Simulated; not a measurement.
# AsPb: from a guess to a relaxed structure, part 2 of 2

Aim: relax a trial structure of AsPb and see where it ends.

DFT PBE, scalar-relativistic, plane waves, PAW. Earlier steps stand in the parts before.

## 4. Full relaxation

The end of the coarse run is made exact in the group found at a tolerance of 0.06 Å and reduced to its primitive cell.

File input.yaml:

```yaml
crystal:
  lattice:
    - [3.2310338128, 0.0, 0.0]
    - [-1.6155169064, 2.7981573624, 0.0]
    - [0.0, 0.0, 5.8938119292]
  atoms:
    - { symbol: As, position: [0.0, 0.0, 0.0] }
    - { symbol: Pb, position: [0.0, 0.0, 0.5] }
basis:
  ecutwfc: 420
kpoints:
  mp_grid: { grid: [18, 18, 10] }
hamiltonian:
  xc: pbe
scf:
  occupations: { method: gaussian, width: 0.1 }
output:
  forces: true
  stress: true
  eigenvalues: true
relax:
  adjacent_minimum: "off"
  f_tol: 0.01
  max_steps: 80
  cell: { stress_tol: 0.05 }
```

The run is started by

```bash
$ dft run input.yaml --threads 1 --pin off --max-ram 2560MiB --backend cpu --events-out ev --progress --plain --runs-dir out
```

Log:

```text
Warning: RAYON_NUM_THREADS=1 ignored (pool sized by the plan → 1); use --threads N
Engine: dft, aarch64-unknown-linux-gnu
Pseudopotentials: kind: paw
Pseudopotential: As, paw, valence charge 15, recommended cutoff 420 eV (normal), As.paw
Pseudopotential: Pb, paw, valence charge 14, recommended cutoff 420 eV (normal), Pb.paw
Functional definition: PBE
  parameter kappa = 0.804
  parameter beta = 0.06672455060314922
  exchange = pbe_x(kappa = kappa, mu = beta*pi^2/3)
  correlation = pbe_c(beta = beta)
Crystal: 2 atoms, lattice volume = 53.286 Å³
Basis set: ecut = 420 eV, 1063 PW (Γ), exchange–correlation on 48×48×80 points (8 copies of the dense FFT grid, shifted against one another)
Bands: 19, of which v1, the nominal top of the filled ones, is band 15 counted from 1 (14 counted from 0)
Symmetry: 24 space group operations
Space group: P6/mmm (ITA 191), of the structure as read, at distance tolerance 3.8e-5 Å
k-points: 222 of 3240
Non-local potential: As, projectors of the file, l = 0: 2, l = 1: 2, l = 2: 3, l = 3: 1
Non-local potential: Pb, projectors of the file, l = 0: 2, l = 1: 2, l = 2: 2, l = 3: 2
PAW form: soft (Blöchl's): semilocal exchange-correlation on the pseudo side does not see the compensation charge
PAW one-centre angular grid: As, 590 points (default); XC on 64 Gauss nodes
PAW one-centre angular grid: Pb, 590 points (default); XC on 64 Gauss nodes
Initial density: superposition of atomic densities (neutral atoms: chi_scale 0, normalization atom), corrected by the library's trained network
Initial wavefunctions: pseudopotential atomic-orbital guess
Functional: x = pbe(κ = 0.804, μ = 0.2195149727645171), c = pbe(β = 0.06672455060314922)
SCF iter   1: F=—  HF=-16761.887107 eV  |F-HF|=—  |Δ(HF+E_count)|=         —  Δρ=1.32e-3  dr2=2.42e-3  ethr=1.77e-3  ⟨swp⟩=5.8  Hψ=20562  notcnv=0
preconditioner: auto → Kerker (q_TF=auto, 2.465 Å⁻¹)  [metal: Δε(μ)=0.037 eV  Ē_g=15.607 eV  σ=0.100 eV  W_gap=0.20  n_scr=10 (ndim 8)  ℏωp=22.2 eV  f_vac=0.000  D(μ)=0.86/eV (n_scr^D=2)]
SCF iter   2: F=—  HF=-16761.885711 eV  |F-HF|=—  |Δ(HF+E_count)|=   1.40e-3  Δρ=8.34e-4  dr2=9.59e-4  ethr=8.34e-6  ⟨swp⟩=2.5  Hψ=8141  notcnv=0
SCF iter   3: F=—  HF=-16761.885632 eV  |F-HF|=—  |Δ(HF+E_count)|=   7.90e-5  Δρ=3.61e-4  dr2=1.40e-4  ethr=3.31e-6  ⟨swp⟩=2.0  Hψ=6916  notcnv=0
SCF iter   4: F=—  HF=-16761.885551 eV  |F-HF|=—  |Δ(HF+E_count)|=   8.11e-5  Δρ=2.17e-4  dr2=2.19e-5  ethr=4.82e-7  ⟨swp⟩=2.0  Hψ=6628  notcnv=0
SCF iter   5: F=—  HF=-16761.885549 eV  |F-HF|=—  |Δ(HF+E_count)|=   1.96e-6  Δρ=5.61e-5  dr2=3.38e-6  ethr=7.55e-8  ⟨swp⟩=2.9  Hψ=8458  notcnv=0
SCF iter   6: F=—  HF=-16761.885549 eV  |F-HF|=—  |Δ(HF+E_count)|=   1.39e-7  Δρ=3.92e-5  dr2=6.57e-7  ethr=1.17e-8  ⟨swp⟩=2.0  Hψ=7207  notcnv=0
SCF iter   7: F=—  HF=-16761.885549 eV  |F-HF|=—  |Δ(HF+E_count)|=   1.75e-7  Δρ=1.68e-5  dr2=1.23e-7  ethr=2.27e-9  ⟨swp⟩=2.1  Hψ=6952  notcnv=0
SCF iter   8: F=-16761.885549 eV  HF=-16761.885549 eV  |F-HF|=8.81e-9  |Δ(HF+E_count)|=   6.29e-8  Δρ=3.53e-6  dr2=7.39e-9  ethr=3.45e-10  ⟨swp⟩=6.3  Hψ=17319  notcnv=0
SCF 1 converged in 8 iterations: F = -16761.885549 eV  dr2 = 7.39e-9
relax step   1: F+E_penalty+E_count = -16761.88554853 eV  Δ(F+E_penalty+E_count) = +0.000e0 eV  max|allowed force component| = 3.287e-32 eV/Å  Δτ_max = 0.0000 Å  P = +0.420 GPa  Ω = 53.286 Å³  (8 SCF iters, dr2 threshold 1.00e-7 eV, accepted)
Crystal: 2 atoms, lattice volume = 53.792 Å³
Basis set: ecut = 420 eV, 1077 PW (Γ), exchange–correlation on 48×48×80 points (8 copies of the dense FFT grid, shifted against one another)
Initial density: handed on by an earlier stage of this run
Initial wavefunctions: those handed on with the density
iter 1 solved again at ethr=7.51e-7 eV; its pass at ethr=3.10e-3 eV (dr2=2.18e-4 eV) is discarded
SCF iter   1: F=—  HF=-16761.891385 eV  |F-HF|=—  |Δ(HF+E_count)|=         —  Δρ=6.24e-4  dr2=2.33e-4  ethr=7.51e-7  ⟨swp⟩=2.1  Hψ=27601  notcnv=0
preconditioner: auto → Kerker (q_TF=auto, 2.461 Å⁻¹)  [metal: Δε(μ)=0.025 eV  Ē_g=15.588 eV  σ=0.100 eV  W_gap=0.14  n_scr=10 (ndim 8)  ℏωp=22.1 eV  f_vac=0.000  D(μ)=1.02/eV (n_scr^D=2)]
SCF iter   2: F=—  HF=-16761.891384 eV  |F-HF|=—  |Δ(HF+E_count)|=   2.94e-7  Δρ=4.09e-4  dr2=9.24e-5  ethr=7.51e-7  ⟨swp⟩=1.0  Hψ=4218  notcnv=0
SCF iter   3: F=—  HF=-16761.891392 eV  |F-HF|=—  |Δ(HF+E_count)|=   7.80e-6  Δρ=6.58e-5  dr2=2.83e-6  ethr=3.19e-7  ⟨swp⟩=2.8  Hψ=7402  notcnv=0
SCF iter   4: F=—  HF=-16761.891391 eV  |F-HF|=—  |Δ(HF+E_count)|=   1.57e-6  Δρ=3.63e-5  dr2=7.75e-7  ethr=9.75e-9  ⟨swp⟩=2.0  Hψ=7411  notcnv=0
SCF iter   5: F=-16761.891391 eV  HF=-16761.891391 eV  |F-HF|=1.80e-8  |Δ(HF+E_count)|=   2.90e-7  Δρ=1.04e-5  dr2=7.71e-8  ethr=6.90e-10  ⟨swp⟩=3.9  Hψ=18195  notcnv=0
SCF 2 converged in 5 iterations: F = -16761.891391 eV  dr2 = 7.71e-8
relax step   2: F+E_penalty+E_count = -16761.89139094 eV  Δ(F+E_penalty+E_count) = -5.842e-3 eV  max|allowed force component| = 3.911e-29 eV/Å  Δτ_max = 0.0000 Å  P = -0.090 GPa  Ω = 53.792 Å³  energy of the carried Pulay correction = -6.425e-5 eV  (5 SCF iters, dr2 threshold 2.00e-7 eV, accepted)
Crystal: 2 atoms, lattice volume = 53.712 Å³
iter 1 solved again at ethr=7.55e-8 eV; its pass at ethr=3.10e-3 eV (dr2=2.19e-5 eV) is discarded
SCF iter   1: F=—  HF=-16761.892013 eV  |F-HF|=—  |Δ(HF+E_count)|=         —  Δρ=1.25e-4  dr2=1.09e-5  ethr=7.55e-8  ⟨swp⟩=3.0  Hψ=25898  notcnv=0
preconditioner: auto → Kerker (q_TF=auto, 2.462 Å⁻¹)  [metal: Δε(μ)=0.008 eV  Ē_g=15.592 eV  σ=0.100 eV  W_gap=0.04  n_scr=10 (ndim 8)  ℏωp=22.1 eV  f_vac=0.000  D(μ)=0.97/eV (n_scr^D=2)]
SCF iter   2: F=—  HF=-16761.892018 eV  |F-HF|=—  |Δ(HF+E_count)|=   5.00e-6  Δρ=8.05e-5  dr2=4.16e-6  ethr=3.75e-8  ⟨swp⟩=1.0  Hψ=4218  notcnv=0
SCF iter   3: F=-16761.892017 eV  HF=-16761.892018 eV  |F-HF|=8.20e-8  |Δ(HF+E_count)|=  1.93e-10  Δρ=1.12e-5  dr2=8.76e-8  ethr=6.90e-10  ⟨swp⟩=4.3  Hψ=21072  notcnv=0
SCF 3 converged in 3 iterations: F = -16761.892017 eV  dr2 = 8.76e-8
relax step   3: F+E_penalty+E_count = -16761.89201742 eV  Δ(F+E_penalty+E_count) = -6.265e-4 eV  max|allowed force component| = 2.630e-31 eV/Å  Δτ_max = 0.0000 Å  P = -0.024 GPa  Ω = 53.712 Å³  energy of the carried Pulay correction = -5.436e-5 eV  (3 SCF iters, dr2 threshold 2.00e-7 eV, accepted)
Crystal: 2 atoms, lattice volume = 53.677 Å³
Basis set: ecut = 420 eV, 1075 PW (Γ), exchange–correlation on 48×48×80 points (8 copies of the dense FFT grid, shifted against one another)
iter 1 solved again at ethr=2.10e-9 eV; its pass at ethr=3.10e-3 eV (dr2=6.09e-7 eV) is discarded
SCF iter   1: F=—  HF=-16761.892023 eV  |F-HF|=—  |Δ(HF+E_count)|=         —  Δρ=2.71e-5  dr2=8.05e-7  ethr=2.10e-9  ⟨swp⟩=3.0  Hψ=25358  notcnv=0
preconditioner: auto → Kerker (q_TF=auto, 2.462 Å⁻¹)  [metal: Δε(μ)=0.006 eV  Ē_g=15.596 eV  σ=0.100 eV  W_gap=0.03  n_scr=10 (ndim 8)  ℏωp=22.1 eV  f_vac=0.000  D(μ)=0.96/eV (n_scr^D=2)]
SCF iter   2: F=—  HF=-16761.892028 eV  |F-HF|=—  |Δ(HF+E_count)|=   5.08e-6  Δρ=1.77e-5  dr2=2.67e-7  ethr=2.10e-9  ⟨swp⟩=2.0  Hψ=5512  notcnv=0
SCF iter   3: F=—  HF=-16761.892028 eV  |F-HF|=—  |Δ(HF+E_count)|=   6.18e-9  Δρ=7.62e-6  dr2=4.67e-8  ethr=9.20e-10  ⟨swp⟩=1.1  Hψ=4253  notcnv=0
SCF iter   4: F=-16761.892028 eV  HF=-16761.892028 eV  |F-HF|=4.66e-10  |Δ(HF+E_count)|=   3.02e-9  Δρ=1.77e-6  dr2=2.13e-9  ethr=4.66e-11  ⟨swp⟩=4.4  Hψ=14200  notcnv=0
SCF 4 converged in 4 iterations: F = -16761.892028 eV  dr2 = 2.13e-9
relax step   4: F+E_penalty+E_count = -16761.89202791 eV  Δ(F+E_penalty+E_count) = -1.049e-5 eV  max|allowed force component| = 3.944e-31 eV/Å  Δτ_max = 0.0000 Å  P = +0.010 GPa  Ω = 53.677 Å³  energy of the carried Pulay correction = -4.969e-5 eV  (4 SCF iters, dr2 threshold 1.35e-8 eV, accepted)
Initial wavefunctions: pseudopotential atomic-orbital guess (no wavefunctions were taken with the density)
iter 1 solved again at ethr=1.53e-7 eV; its pass at ethr=3.10e-3 eV (dr2=4.43e-5 eV) is discarded
SCF iter   1: F=—  HF=-16761.892073 eV  |F-HF|=—  |Δ(HF+E_count)|=         —  Δρ=2.09e-5  dr2=2.32e-8  ethr=1.53e-7  ⟨swp⟩=3.3  Hψ=31256  notcnv=0
eigensolver tolerance schedule: the retry pair's looser diagonalisation over-reported the residual by 1908.49 of it (diagonalisation noise at 0.10 of the residual, at the tolerance the schedule requests for it); recorded, not acted on — ethr = c·dr2/N_el stays at c = 1.0e-1
SCF iter   2: F=—  HF=-16761.892080 eV  |F-HF|=—  |Δ(HF+E_count)|=   7.40e-6  Δρ=1.09e-5  dr2=6.93e-9  ethr=8.00e-11  ⟨swp⟩=2.5  Hψ=7863  notcnv=0
SCF iter   3: F=—  HF=-16761.892080 eV  |F-HF|=—  |Δ(HF+E_count)|=   3.08e-7  Δρ=2.77e-6  dr2=8.26e-10  ethr=2.39e-11  ⟨swp⟩=2.6  Hψ=7244  notcnv=0
SCF iter   4: F=—  HF=-16761.892080 eV  |F-HF|=—  |Δ(HF+E_count)|=   1.64e-8  Δρ=4.41e-7  dr2=1.33e-10  ethr=2.85e-12  ⟨swp⟩=2.0  Hψ=7276  notcnv=0
SCF iter   5: F=—  HF=-16761.892080 eV  |F-HF|=—  |Δ(HF+E_count)|=  6.18e-11  Δρ=2.02e-7  dr2=2.23e-11  ethr=1.00e-12  ⟨swp⟩=1.0  Hψ=4218  notcnv=0
SCF iter   6: F=-16761.892080 eV  HF=-16761.892080 eV  |F-HF|=7.28e-12  |Δ(HF+E_count)|=  5.46e-11  Δρ=3.98e-8  dr2=6.66e-13  ethr=1.00e-12  ⟨swp⟩=6.2  Hψ=19943  notcnv=0
SCF 5 converged in 6 iterations: F = -16761.892080 eV  dr2 = 6.66e-13
relax step   5: F+E_penalty+E_count = -16761.89208023 eV  Δ(F+E_penalty+E_count) = -5.232e-5 eV  max|allowed force component| = 2.958e-31 eV/Å  Δτ_max = 0.0000 Å  P = +0.010 GPa  Ω = 53.677 Å³  stress off target by 1.16e-2 GPa  SCF on the basis re-selected at this cell (its energy is not comparable with the rows above)  (6 SCF iters)
basis re-selected at this cell: Δ(F+E_penalty+E_count) = -5.232e-5 eV, ΔP = +0.000 GPa vs the last step (what re-selecting the basis moved, of the pressure what is left beyond the Pulay correction that the steps carried, after the strain that the cell walked since its last selection, with what the two solves' SCF thresholds leave and, on support functions, any second-order correction that the steps lacked; it is no measure of the basis error at this ecutwfc). This SCF's stress stands 1.16e-2 GPa from its target on what of the cell is left free (relax.cell.stress_tol is 5.00e-2 GPa) and its largest allowed force component is 2.96e-31 eV/Å (relax.f_tol is 1.00e-2 eV/Å): within both
SCF converged after 6 iterations
Free energy (F): -16761.892080 eV
Harris-Foulkes:  -16761.892080 eV  (|F-HF|=7.28e-12)
Internal energy: -16761.887276 eV  (E = F + TS)
E sigma→0 (E₀):  -16761.889678 eV
Entropy (-TS):   -0.004804 eV (-2.402 meV/atom)
Fermi energy:    9.977030 eV
--- Per-component energies (eV) ---
  E_band       = -285.006424
  E_kinetic    = 390.390431
  E_local      = -2754.233262  (includes V_loc(G=0)·N_el)
  E_nonlocal   = -321.294792
  E_hartree    = 1356.638393
  E_xc         = -298.942727
  E_vxc        = -210.353262  (∫ρ·V_xc dr)
  E_paw        = -12240.742725  (= ΣΔE_a)
  E_vpaw       = -102.792401  (= ΣTr[D̂ρ^β])
  E_aug_tail   = 0.000057  (compensation charges beyond the density's cutoff)
  E_ewald      = -2893.702651
  E_smearing   = -0.004804  (= −TS)
  E_closure    = -0.000000  (closes the sum)
  Σ components = -16761.892080   (vs F -16761.892080, Δ=0.00e0)
--- Forces (eV/Å), atoms counted from 1 ---
  atom   1  As    -0.00000000     0.00000000     0.00000000
  atom   2  Pb    -0.00000000     0.00000000     0.00000000
  max |Σ_I F_I| component: 7.23e-31 eV/Å
--- Stress (GPa, compression-positive) ---
        0.011594       0.000000       0.000000
       -0.000000       0.011594      -0.000000
        0.000000      -0.000000       0.007261
  P = ⅓ Tr σ = 0.0101 GPa (0.101 kbar)
--- Band table (eV; the first three rows and the last of 222) ---
  k-point 0: bands = ["-25.8284", "-25.8284", "-25.7715", "-25.7715", "-25.7662", "-7.2114", "-7.1101", "-7.1101", "-6.7697", "-6.7697", "-2.6428", "0.1368", "5.0348", "13.7575", "13.7575", "14.3126", "19.1366", "19.5623", "19.6516"]
  k-point 1: bands = ["-25.8284", "-25.8284", "-25.7715", "-25.7715", "-25.7662", "-7.2102", "-7.1101", "-7.1101", "-6.7697", "-6.7697", "-2.6064", "0.0083", "5.2555", "13.7690", "13.7690", "13.8455", "19.4164", "19.5828", "19.5828"]
  k-point 2: bands = ["-25.8284", "-25.8284", "-25.7715", "-25.7715", "-25.7662", "-7.2072", "-7.1101", "-7.1101", "-6.7698", "-6.7698", "-2.4985", "-0.3151", "5.8554", "12.7838", "13.7997", "13.7997", "19.4116", "19.4116", "19.4349"]
  k-point 221: bands = ["-25.8203", "-25.8203", "-25.7757", "-25.7757", "-25.7569", "-6.9612", "-6.9612", "-6.9185", "-6.9185", "-6.8281", "0.8498", "3.3617", "7.5116", "7.5116", "8.5627", "8.5627", "11.4576", "13.5983", "18.1512"]
--- Relaxed structure (4 steps of the walk, 4 accepted, 1 SCFs on fresh bases) ---
  F+E_penalty+E_count = -16761.89208023 eV   max|allowed force component| = 2.958e-31 eV/Å   (the final SCF, on the basis selected at the relaxed cell)
  cell:  # Å, volume = 53.6765 Å³
    - [3.2188521349697843, 0.0, 0.0]
    - [-1.6094260674848921, 2.7876077199096096, 0.0]
    - [0.0, 0.0, 5.982070237274018]
  atoms:
    - { symbol: As, position: [-8.962045221126854e-38, -1.7924090442246647e-37, 0.0] }
    - { symbol: Pb, position: [8.962045221126854e-38, 1.7924090442246647e-37, 0.5000000000000001] }
```

Wall time 60 s (1 thread of Arm Neoverse V1, shared host); peak memory 0.48 GiB.

Step by step:

```
step  E - E(step 1) (eV/cell)  largest force component (eV/Å)  pressure (GPa)  volume (Å³)
   1                   0.0000                          0.0000            0.42        53.29
   2                  -0.0058                          0.0000           -0.09        53.79
   3                  -0.0065                          0.0000           -0.02        53.71
   4                  -0.0065                          0.0000            0.01        53.68
   5                  -0.0065                          0.0000            0.01        53.68
```

Step 1 is the start. Step 5 repeats the geometry before it on a plane-wave basis chosen anew for that cell, so its energy need not be comparable with the rows above.

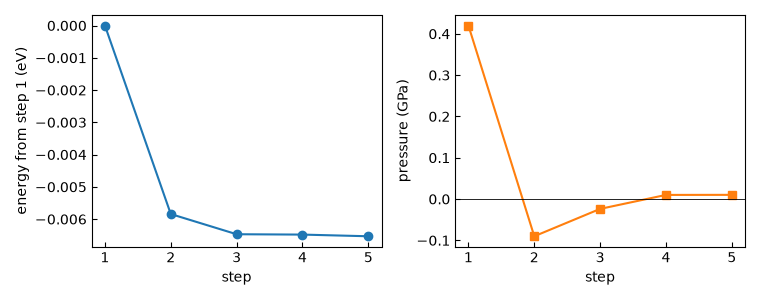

Energy and pressure along the relaxation.

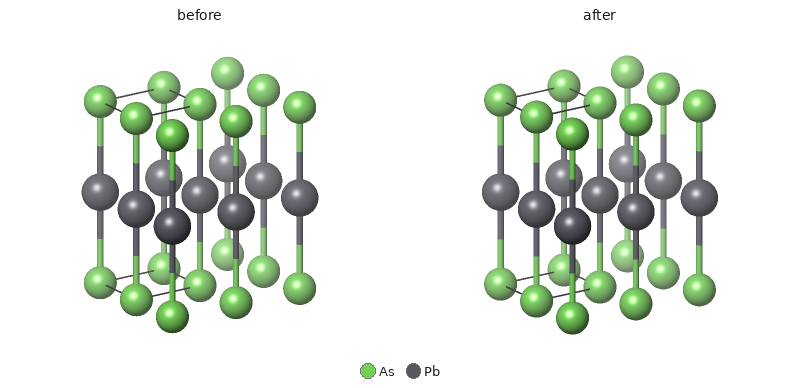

Before and after, at one scale.

|  | before | after | change |
| --- | --- | --- | --- |
| a (Å) | 3.231 | 3.219 | -0.4 % |
| b (Å) | 3.231 | 3.219 | -0.4 % |
| c (Å) | 5.894 | 5.982 | +1.5 % |
| volume (Å³/atom) | 26.64 | 26.84 | +0.7 % |
| shortest distance (Å) | 2.947 | 2.991 | +1.5 % |
| space group (0.01 Å) | P6/mmm | P6/mmm | same |

The run keeps the 24 symmetry operations of the start, so it could not have lowered the symmetry.

## 5. Variant: dr2_threshold 1.0e-09

Edit input.yaml of step 4 so:

```diff
@@ -16,6 +16,7 @@
   occupations: { method: gaussian, width: 0.1 }
+  convergence: { dr2_threshold: 1.0e-09 }
 output:
   forces: true
+  eigenvalues: true
   stress: true
-  eigenvalues: true
 relax:
```

The run is started by

```bash
$ dft run input.yaml --threads 1 --pin off --max-ram 2560MiB --backend cpu --events-out ev --progress --plain --runs-dir out
```

Log (excerpt; [...] marks lines left out):

```text
Warning: relax.cell: scf.convergence.dr2_threshold = 1e-9 eV is looser than the 2e-10 eV advised for a relaxation that steers and ends on the stress (1e-10 eV for each atom of the cell: 2). What an SCF threshold leaves in a stress goes as its square root, and in the free energy as the [...]
Warning: RAYON_NUM_THREADS=1 ignored (pool sized by the plan → 1); use --threads N
[...]
[... 4 set-up lines as earlier in the session ...]
[...]
Crystal: 2 atoms, lattice volume = 53.286 Å³
Basis set: ecut = 420 eV, 1063 PW (Γ), exchange–correlation on 48×48×80 points (8 copies of the dense FFT grid, shifted against one another)
Bands: 19, of which v1, the nominal top of the filled ones, is band 15 counted from 1 (14 counted from 0)
[... 2 set-up lines as earlier in the session ...]
k-points: 222 of 3240
[...]
--- Forces (eV/Å), atoms counted from 1 ---
  atom   1  As    -0.00000000     0.00000000     0.00000000
  atom   2  Pb    -0.00000000    -0.00000000     0.00000000
[...]
--- Stress (GPa, compression-positive) ---
        0.011727       0.000000       0.000000
       -0.000000       0.011727      -0.000000
        0.000000      -0.000000       0.007224
  P = ⅓ Tr σ = 0.0102 GPa (0.102 kbar)
--- Band table (eV; the first three rows and the last of 222) ---
  k-point 0: bands = ["-25.8284", "-25.8284", "-25.7715", "-25.7715", "-25.7662", "-7.2114", "-7.1101", "-7.1101", "-6.7697", "-6.7697", "-2.6428", "0.1368", "5.0349", "13.7575", "13.7575", "14.3126", "19.1366", "19.5623", "19.6516"]
[...]
--- Relaxed structure (4 steps of the walk, 4 accepted, 1 SCFs on fresh bases) ---
  F+E_penalty+E_count = -16761.89208023 eV   max|allowed force component| = 1.446e-30 eV/Å   (the final SCF, on the basis selected at the relaxed cell)
  cell:  # Å, volume = 53.6764 Å³
    - [3.218849388708079, 0.0, 0.0]
    - [-1.6094246943540396, 2.7876053415772075, 0.0]
    - [0.0, 0.0, 5.9820722168972695]
  atoms:
    - { symbol: As, position: [5.359986051835472e-38, -3.584818088451775e-37, 0.0] }
    - { symbol: Pb, position: [-5.359986051835472e-38, 3.584818088451775e-37, 0.5000000000000001] }
```

It took 62 s on 1 thread of Arm Neoverse V1, shared host; peak memory 0.48 GiB.

| run | ending | energy change | pressure (GPa) | gap (eV) | force (eV/Å) | cycles | time |
| --- | --- | --- | --- | --- | --- | --- | --- |
| step 4 | converged | 0 | 0.0 | 0.00 | 0.00 | - | 60 s |
| variant | converged | 0.0 meV/atom | 0.0 | 0.00 | 0.00 | - | 62 s |

With the changed convergence setting the energy agrees within 0.5 meV/atom.

## 6. Summary of results

The summary covers parts 1 to 2. Changes of volume or cell count from the first structure of part 1.

| quantity | value |
| --- | --- |
| symmetry at the end (tolerance 0.05 Å) | space group P6/mmm (No. 191) |
| conventional cell | a = 3.219 Å, b = 3.219 Å, c = 5.982 Å, α = 90.00°, β = 90.00°, γ = 120.00° |
| volume | 26.84 Å³/atom |
| energy over the elements | +0.33 eV/atom |
| gap on the mesh | none (metal) |

What this shows: The space group P6/mmm (No. 191) is kept, and the volume per atom shrinks by 12.2 % from the first guess. With a positive formation energy it can't be a ground state. No finished test with a distortion of lower symmetry is shown, so the end may be a saddle point. The runs treat Pb without spin-orbit coupling.
